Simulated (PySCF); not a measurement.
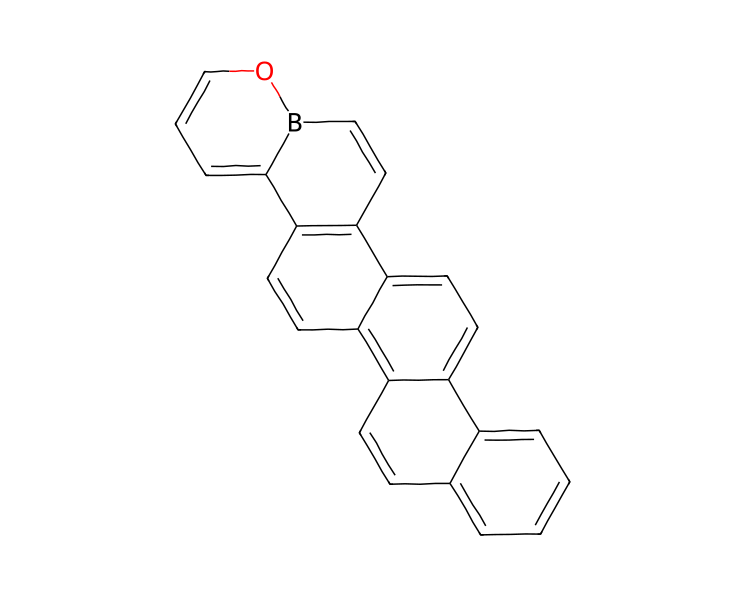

The geometry was computed by an optimisation with GFN2-xTB. No frequency run is at hand to confirm it as a minimum. Method: BHandHLYP/6-31G*, gas phase (PySCF 2.14.0). Excitations: vertical, linear response.

Question: Give the dipole moment at this level.

Answer: 1.78 D.

Question: What is the lowest vertical singlet excitation?

Answer: 3.60 eV.

Question: What is the HOMO energy (Kohn–Sham orbital)?

Answer: −6.19 eV.

Question: What is the mean static polarisability?

Answer: 298.0 bohr³.

The geometry is semi-empirical. Around B such bond lengths and angles can be off by a tenth of an ångström or more and by several degrees, and values that hang on the shape move with them.

The TDDFT BHandHLYP/6-31G* run behind this (41 atoms in its input) took 2.4 min of wall time on 2 threads of Arm Neoverse V2, with a peak memory of 1.5 GiB. The host was shared, so the time is rough.
